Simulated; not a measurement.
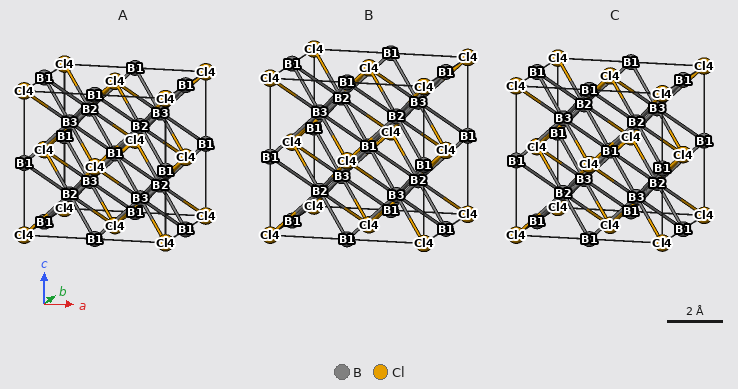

3 geometries from one relaxation of a crystal of B$_{3}$Cl (built on the BiF3 (D0_3)_225 type) (coarse preliminary run), in shuffled order. Style: ball-and-stick. Shown: the conventional cell (4 times the calculation's cell), slightly off an axis. Lengths and directions refer to the drawn axes.

Case: anti-BiF3 (D0_3) type (Fm-3m, No. 225).

The calculation used DFT PBE, scalar-relativistic, plane waves, PAW. (plane-wave cutoff 420 eV; k-point mesh 6 × 6 × 6; occupations gaussian; smearing width 0.1 eV; no spin polarisation; cell and atoms relaxed; force threshold 0.04 eV/Å; at most 70 steps)

Question: Order the frames from highest to lowest energy.

Answer: B, C, A. They are steps 0, 1, 5, at +135 meV per atom, +25.7 meV per atom relative to the last. The atoms keep their places relative to the cell (all moves are under 0.005 Å). Cell: a = b = c 5.916 → 5.438 Å (−8.1 %). Volume −22.3 %. Among the contacts that change: B2–Cl4 2.562 → 2.355 Å, B1–B2 2.562 → 2.355 Å. The space group stays Fm-3m (No. 225). The energy falls by 135 meV per atom in 4 accepted moves (5 points after the start). All forces vanish by symmetry, so only the cell relaxes. The pressure goes from −10.88 to −0.06 GPa. The SCF was repeated once at an unchanged geometry on a basis and grid sized afresh for the cell, which shifted the energy by 0.8 meV per atom at most.

The PBE cell relaxation behind this (4 atoms in its input) needed 2.9 s on one thread of Intel Xeon 6975P-C (Granite Rapids), with a peak memory of 0.35 GiB. The command was `dft run input.yaml --threads 1 --pin off --max-ram 2560MiB --backend cpu --events-out ev --progress --plain --runs-dir out`. The host was shared with other jobs. The program was a development build.
